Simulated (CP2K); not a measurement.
**GFN0-xTB run of CH10BNSi2 (SMILES CB(N)[SiH2][SiH3])**

Aim: the energy difference between two shapes of CH10BNSi2 at GFN0-xTB, from 2 runs. 

The calculation is run with CP2K 2026.2.

5 further runs of the same task are left out: 1 that didn't finish, 4 set aside as unsound or not needed.

**1. The structure to begin with**

CH10BNSi2: 15 atoms, total charge 0, spin state singlet. SMILES: `CB(N)[SiH2][SiH3]`. Geometry: a rough force-field guess. This is one conformer, not always the lowest.

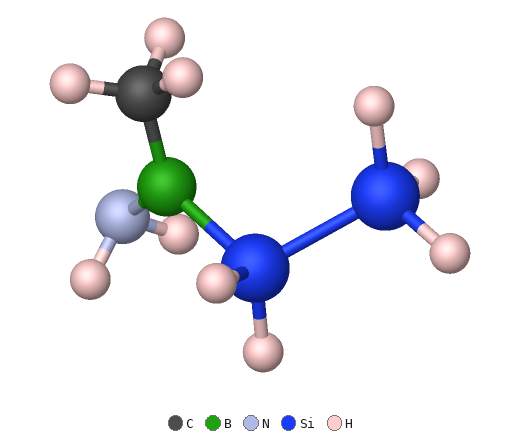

Viewed from a chosen angle; carbon dark grey, boron green, nitrogen light blue, silicon blue, hydrogen pink.

**2. Energy and gradient at GFN0-xTB**

job.inp reads:

```
&FORCE_EVAL
 METHOD QS
 &DFT
  CHARGE 0
  MULTIPLICITY 1
  &QS
   METHOD XTB
   EPS_DEFAULT 1.0E-10
   &XTB
    GFN_TYPE 0
    CHECK_ATOMIC_CHARGES F
   &END XTB
  &END QS
  &POISSON
   PERIODIC NONE
   POISSON_SOLVER ANALYTIC
  &END POISSON
  &SCF
   SCF_GUESS ATOMIC
   EPS_SCF 1.0E-07
   MAX_SCF 150
   ADDED_MOS 4
   &DIAGONALIZATION
    ALGORITHM STANDARD
   &END DIAGONALIZATION
   &MIXING
    METHOD DIRECT_P_MIXING
    ALPHA 0.4
   &END MIXING
   &SMEAR ON
    METHOD FERMI_DIRAC
    ELECTRONIC_TEMPERATURE [K] 300
   &END SMEAR
  &END SCF
  &PRINT
   &MOMENTS
    PERIODIC F
    REFERENCE COM
    MAX_MOMENT 1
   &END MOMENTS
   &MO ON
    ENERGIES T
    OCCUPATION_NUMBERS T
    NDIGITS 6
    &EACH
     QS_SCF 0
    &END EACH
    ADD_LAST NUMERIC
   &END MO
   &HIRSHFELD OFF
   &END HIRSHFELD
  &END PRINT
 &END DFT
 ! atoms, cell and kinds
 &SUBSYS
  ! box in angstrom
  &CELL
   ABC [angstrom] 14.8 14.8 14.6
   PERIODIC NONE
  &END CELL
  &COORD
   SCALED T
   C    0.39402703   0.50252365   0.45434247
   B    0.48582432   0.45617905   0.45023288
   N    0.51068243   0.40290878   0.36466438
   Si   0.57369595   0.46598986   0.55328767
   Si   0.60341892   0.60980743   0.57541096
   H    0.33622973   0.45575338   0.44564384
   H    0.38832432   0.55532770   0.39701370
   H    0.38457432   0.54252365   0.51926027
   H    0.57345270   0.43163176   0.34405479
   H    0.52718919   0.33701689   0.38855479
   H    0.52444595   0.42830068   0.63734247
   H    0.65280405   0.41466554   0.53454110
   H    0.51681081   0.66298311   0.59487671
   H    0.66377027   0.61859122   0.65594521
   H    0.64645270   0.64586824   0.49417808
  &END COORD
 &END SUBSYS
 ! extra output
 &PRINT
  &FORCES ON
  &END FORCES
 &END PRINT
&END FORCE_EVAL

&GLOBAL
 PROJECT job
 RUN_TYPE ENERGY_FORCE
 PRINT_LEVEL MEDIUM
&END GLOBAL
```

On the command line:

```console
$ OMP_NUM_THREADS=1 cp2k.psmp job.inp > job.out
```

Log:

```text
CP2K| version string:                                       CP2K version 2026.2
 CP2K| Input file name                                                   job.inp

 GLOBAL| Basis set file name                                           BASIS_SET
 GLOBAL| Potential file name                                           POTENTIAL
 GLOBAL| Coordinate file name                                      __STD_INPUT__
 GLOBAL| Method name                                                        CP2K
 GLOBAL| Project name                                                        job
 GLOBAL| Run type                                                   ENERGY_FORCE
 GLOBAL| FFT library                                                       FFTW3
 GLOBAL| Diagonalization library                                       ScaLAPACK
 GLOBAL| Global print level                                               MEDIUM
 GLOBAL| Total number of message passing processes                             1
 GLOBAL| Number of threads for this process                                    1
 GLOBAL| CPU model name                                                  UNKNOWN

 CELL| Volume [angstrom^3]:                                          3197.984000
 CELL| Vector a [angstrom]:      14.800     0.000     0.000   |a| =    14.800000
 CELL| Vector b [angstrom]:       0.000    14.800     0.000   |b| =    14.800000
 CELL| Vector c [angstrom]:       0.000     0.000    14.600   |c| =    14.600000
 CELL| Angle (b,c), alpha [degree]:                                    90.000000
 CELL| Angle (a,c), beta  [degree]:                                    90.000000
 CELL| Angle (a,b), gamma [degree]:                                    90.000000
 CELL| Numerically orthorhombic:                                             YES
 CELL| Periodicity                                                          NONE

 GENERATE|  Preliminary Number of Bonds generated:                             0
 GENERATE|  Achieved consistency in connectivity generation.

 xTB| Parameter file                                             xTB0_parameters
 xTB| Basis expansion STO-NG                                                   6
 xTB| Basis expansion STO-NG for Hydrogen                                      4
 xTB| Repulsive pair potential accuracy                               0.1000E-09
 xTB| Repulsive enhancement factor                                     -0.090000
 xTB| Halogen interaction potential                                            T
 xTB| Halogen interaction potential cutoff radius                         20.000
 xTB| Nonbonded interactions                                                   F
 xTB| vdW potential type:                                                  DFTD4
 xTB| D4 Dispersion: Parameter                                         dftd3.dat
 xTB| Huckel constants ks kp kd                        2.000     2.487     2.270
 xTB| Huckel constants ksp k2sh                                  2.243     1.124
 xTB| Mataga-Nishimoto exponent                                            2.000
 xTB| Repulsion potential exponent                                         1.500
 xTB| Coordination number scaling kcn(s) kcn(p) kc     0.006    -0.003    -0.005
 xTB| Electronegativity scaling                                            0.000
 xTB| Halogen potential scaling kxr kx2                          1.300     0.440
 xTB| SCC mixer:                                                       NONE
 xTB| tblite accuracy:                                                 1.000E+00
 xTB| tblite SCC mixer damping:                                            0.400
 xTB| tblite SCC mixer iterations:                                           250
 xTB| tblite SCC mixer memory:                                               250
 xTB| tblite SCC mixer solver:                                         GVD
 xTB| tblite SCC mixer omega0:                                         1.000E-02
 xTB| tblite SCC mixer min weight:                                     1.000E+00
 xTB| tblite SCC mixer max weight:                                     1.000E+05
 xTB| tblite SCC mixer weight factor:                                  1.000E-02

 vdW POTENTIAL|                                                   Pair Potential
 vdW POTENTIAL|          DFT-D4(Version 4.0)
 vdW POTENTIAL|          see
 vdW POTENTIAL|          E. Caldeweyher et al, PCCP 22: 8499 (2020)
 vdW POTENTIAL|          E. Caldeweyher et al, JCP 150: 154122 (2019)
 vdW POTENTIAL|          E. Caldeweyher et al, JCP 147: 034112 (2017)

 ATOMIC KIND INFORMATION

  1. Atomic kind: C                                     Number of atoms:       1

     Orbital Basis Set                                             Carbon_STO-6G

       Number of orbital shell sets:                                           2
       Number of orbital shells:                                               2
       Number of primitive Cartesian functions:                               12
       Number of Cartesian basis functions:                                    4
       Number of spherical basis functions:                                    4
       Norm type:                                                              2

     AE Potential information for                                         Carbon
       Gaussian exponent of the core charge distribution:               3.373250
       Electronic configuration (s p d ...):                       2   2   0   0

  2. Atomic kind: B                                     Number of atoms:       1

     Orbital Basis Set                                              Boron_STO-6G

       Number of orbital shell sets:                                           2
       Number of orbital shells:                                               2
       Number of primitive Cartesian functions:                               12
       Number of Cartesian basis functions:                                    4
       Number of spherical basis functions:                                    4
       Norm type:                                                              2

     AE Potential information for                                          Boron
       Gaussian exponent of the core charge distribution:               2.974420
       Electronic configuration (s p d ...):                       2   1   0   0

  3. Atomic kind: N                                     Number of atoms:       1

     Orbital Basis Set                                           Nitrogen_STO-6G

       Number of orbital shell sets:                                           2
       Number of orbital shells:                                               2
       Number of primitive Cartesian functions:                               12
       Number of Cartesian basis functions:                                    4
       Number of spherical basis functions:                                    4
       Norm type:                                                              2

     AE Potential information for                                       Nitrogen
       Gaussian exponent of the core charge distribution:               3.555556
       Electronic configuration (s p d ...):                       2   3   0   0

  4. Atomic kind: Si                                    Number of atoms:       2

     Orbital Basis Set                                            Silicon_STO-6G

       Number of orbital shell sets:                                           3
       Number of orbital shells:                                               3
       Number of primitive Cartesian functions:                               18
       Number of Cartesian basis functions:                                   10
       Number of spherical basis functions:                                    9
       Norm type:                                                              2

     AE Potential information for                                        Silicon
       Gaussian exponent of the core charge distribution:               1.623245
       Electronic configuration (s p d ...):                       2   2   0   0

  5. Atomic kind: H                                     Number of atoms:      10

     Orbital Basis Set                                           Hydrogen_STO-4G

       Number of orbital shell sets:                                           2
       Number of orbital shells:                                               2
       Number of primitive Cartesian functions:                               16
       Number of Cartesian basis functions:                                    2
       Number of spherical basis functions:                                    2
       Norm type:                                                              2

     AE Potential information for                                       Hydrogen
       Gaussian exponent of the core charge distribution:              12.500000
       Electronic configuration (s p d ...):                       1   0   0   0

 MOLECULE KIND INFORMATION

 All atoms are their own molecule, skipping detailed information

 TOTAL NUMBERS AND MAXIMUM NUMBERS

  Total number of            - Atomic kinds:                                   5
                             - Atoms:                                         15
                             - Shell sets:                                    32
                             - Shells:                                        32
                             - Primitive Cartesian functions:                232
                             - Cartesian basis functions:                     52
                             - Spherical basis functions:                     50

  Maximum angular momentum of the orbital basis functions:                     2

 MODULE QUICKSTEP: ATOMIC COORDINATES IN ANGSTROM

   Atom Kind Element         X             Y             Z       Z(eff)     Mass
      1    1 C     6      5.831600      7.437350      6.633400   4.0000  12.0107
      2    2 B     5      7.190200      6.751450      6.573400   3.0000  10.8110
      3    3 N     7      7.558100      5.963050      5.324100   5.0000  14.0067
[... 11 lines of this table left out ...]
     15    5 H     1      9.567500      9.558850      7.215000   1.0000   1.0079

                        added MOs                                         4    0
                        --------------------------------------------------------
                        Smear method:                                FERMI_DIRAC
                        Electronic temperature [K]:                        300.0
                        Electronic temperature [a.u.]:                  9.50E-04
                        Accuracy threshold:                             1.00E-10
                        --------------------------------------------------------
                        No outer SCF

 PW_GRID| Information for grid number                                          1
 PW_GRID| Cutoff [a.u.]                                                      1.0
 PW_GRID| spherical cutoff:                                                   NO
 PW_GRID|   Bounds   1             -7       7                Points:          15
 PW_GRID|   Bounds   2             -7       7                Points:          15
 PW_GRID|   Bounds   3             -7       7                Points:          15
 PW_GRID| Volume element (a.u.^3)   6.394         Volume (a.u.^3)     21581.0660
 PW_GRID| Grid span                                                    FULLSPACE

 POISSON| Solver                                                        ANALYTIC
 POISSON| Periodicity                                                       NONE

 EEQ| Molecular solver time[s]                                             0.000

 Extrapolation method: initial_guess

 Number of electrons:                                                         30
 Number of occupied orbitals:                                                 15
 Number of molecular orbitals:                                                19

 Number of orbital functions:                                                 50
 Number of independent orbital functions:                                     50

 MO| EIGENVALUES AND OCCUPATION NUMBERS
 MO|
 MO|  Index      Eigenvalue [a.u.]        Eigenvalue [eV]             Occupation
 MO|      1              -0.693724             -18.877202               2.000000
 MO|      2              -0.642726             -17.489460               2.000000
 MO|      3              -0.616143             -16.766114               2.000000
[... 15 lines of this table left out ...]
 MO|     19              -0.225929              -6.147840               0.000000
 MO| Sum:                                                              30.000000
 MO| E(Fermi):           -0.308477 a.u.         -8.394096 eV
 MO| Band gap:            0.089802 a.u.          2.443648 eV

 Diagonalization                       Time:      0.00            -15.5474463879
  Core Hamiltonian energy:                                    -15.59232684431112
  Repulsive potential energy:                                   0.15926945498214
  SRB Correction energy:                                       -0.02438981095945
  Charge equilibration energy:                                 -0.10920714438733
  Dispersion energy:                                           -0.00518185417709
  Electronic entropic energy:                                  -0.00000000000000
  Fermi energy:                                                -0.30847735797952

  Total energy:                                               -15.54744638789340

 MULLIKEN POPULATION ANALYSIS

  # Atom   Element   Kind        Atomic population                    Net charge
       1     C          1                 4.134546                     -0.134546
       2     B          2                 2.259846                      0.740154
       3     N          3                 5.711967                     -0.711967
[... 11 lines of this table left out ...]
      15     H          5                 1.236937                     -0.236937
 # Total charge                          30.000000                     -0.000000

 TB_DIPOLE| Dipole type                                             non-periodic
 TB_DIPOLE| Ref. Point [Bohr]      15.04585501      14.09761487      13.96738683
 TB_DIPOLE| Moment [a.u.]           0.13010340      -0.01085889      -0.12139011
 TB_DIPOLE| Moment [Debye]          0.33068982      -0.02760055      -0.30854285
 TB_DIPOLE| Derivative [a.u.]       0.00000000       0.00000000       0.00000000

 MO| EIGENVALUES AND OCCUPATION NUMBERS
 MO|
 MO|  Index      Eigenvalue [a.u.]        Eigenvalue [eV]             Occupation
 MO|      1              -0.693724             -18.877202               2.000000
 MO|      2              -0.642726             -17.489460               2.000000
 MO|      3              -0.616143             -16.766114               2.000000
[... 15 lines of this table left out ...]
 MO|     19              -0.225929              -6.147840               0.000000
 MO| Sum:                                                              30.000000
 MO| E(Fermi):           -0.308477 a.u.         -8.394096 eV
 MO| Band gap:            0.089802 a.u.          2.443648 eV

 EEQ| Molecular solver time[s]                                             0.000
 EEQ| Molecular solver time[s]                                             0.000

 ENERGY| Total FORCE_EVAL ( QS ) energy [hartree]            -15.547446387893400

 FORCES| Atomic forces [hartree/bohr]
 FORCES|   Atom     x               y               z               |f|
 FORCES|      1 -3.38037651E-02  3.84749860E-02 -6.80318298E-03   5.16652918E-02
 FORCES|      2  2.15146509E-02 -2.15132057E-02 -1.38444538E-02   3.34270418E-02
 FORCES|      3  3.17969690E-02  9.49306653E-04  3.19084373E-02   4.50565955E-02
[... 12 lines of this table left out ...]
 FORCES| Sum    -1.56558794E-16 -2.49800181E-16 -4.70164272E-16
 FORCES| Total atomic force                                       5.54946149E-16

 MEMORY| Estimated peak process memory [MiB]                                 140

 -------------------------------------------------------------------------------
 ----                             MULTIGRID INFO                            ----
 -------------------------------------------------------------------------------
 total grid count     :          4970              cutoff [a.u.]            1.00

 -------------------------------------------------------------------------------
 -                                                                             -
 -                                T I M I N G                                  -
 -                                                                             -
 -------------------------------------------------------------------------------
 SUBROUTINE                       CALLS  ASD         SELF TIME        TOTAL TIME
                                MAXIMUM       AVERAGE  MAXIMUM  AVERAGE  MAXIMUM
 CP2K                                 1  1.0    0.007    0.007    0.046    0.046
 qs_init_subsys                       1  2.0    0.004    0.004    0.020    0.020
 qs_forces                            1  2.0    0.000    0.000    0.018    0.018
 qs_energies                          1  3.0    0.000    0.000    0.012    0.012
 build_gfn0_xtb_matrices              2  4.0    0.008    0.008    0.009    0.009
 parser_read_line                   743  3.0    0.000    0.000    0.009    0.009
 parser_read_line_low                 5  4.0    0.009    0.009    0.009    0.009
 qs_energies_init_hamiltonians        1  4.0    0.000    0.000    0.005    0.005
 cp_dbcsr_plus_fm_fm_t                3  7.0    0.000    0.000    0.003    0.003
 init_scf_run                         1  4.0    0.000    0.000    0.003    0.003
 qs_env_setup                         1  3.0    0.000    0.000    0.003    0.003
 qs_env_rebuild_pw_env                3  3.7    0.000    0.000    0.003    0.003
 pw_env_rebuild                       1  5.0    0.000    0.000    0.003    0.003
 do_nonscf                            1  4.0    0.000    0.000    0.003    0.003
 scf_env_initial_rho_setup            1  5.0    0.000    0.000    0.003    0.003
 -------------------------------------------------------------------------------

 -------------------------------------------------------------------------------
```

Wall time 0.47 s (1 thread of Arm Neoverse N1, shared host); peak memory 0.14 GiB.

[end of part 1 of 2]
